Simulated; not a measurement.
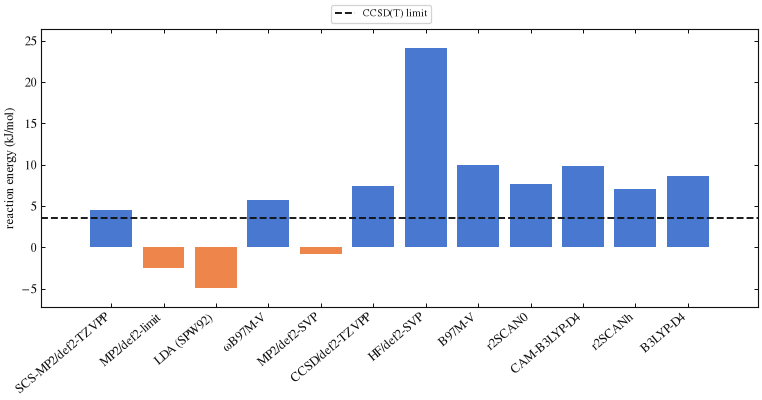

Electronic reaction energy of AlPH₄O ([AlH2][O]P) + C₂H₇N (CNC) → C₂H₈NP (CN(C)P) + AlH₃O ([OH][AlH2]) (SMILES in brackets) at several levels (functionals in def2-TZVPP unless a basis is named), isolated molecules at PBE0-D4 triple-zeta geometries, minima by their frequencies, no zero-point or thermal terms. The line is frozen-core CCSD(T) at the basis limit (MP2 extrapolated from triple and quadruple zeta, plus CCSD(T) less MP2 in a smaller set). No dispersion term is added to r2SCAN0 and r2SCANh. The distance of SCS-MP2/def2-TZVPP, MP2/def2-SVP, CCSD/def2-TZVPP and HF/def2-SVP to the limit includes basis error.

Q: What do zero-point energy and temperature add?

A: Zero-point change −2.3 kJ/mol; at 298.15 K and 1 bar the CCSD(T) limit plus thermal terms gives an enthalpy of reaction of 0.2 and a free energy of 7.0 kJ/mol (harmonic PBE0-D4 modes, ideal gas).

Q: Give the values.

A:
```
             level  kJ/mol  less CCSD(T) limit
SCS-MP2/def2-TZVPP     4.5                 0.9
    MP2/def2-limit    −2.5                −6.1
       LDA (SPW92)    −4.9                −8.5
           ωB97M-V     5.7                 2.2
      MP2/def2-SVP    −0.8                −4.4
   CCSD/def2-TZVPP     7.4                 3.9
       HF/def2-SVP    24.1                20.5
            B97M-V     9.9                 6.4
           r2SCAN0     7.6                 4.1
      CAM-B3LYP-D4     9.8                 6.3
           r2SCANh     7.0                 3.5
          B3LYP-D4     8.7                 5.1
     CCSD(T) limit     3.5                 0.0
```
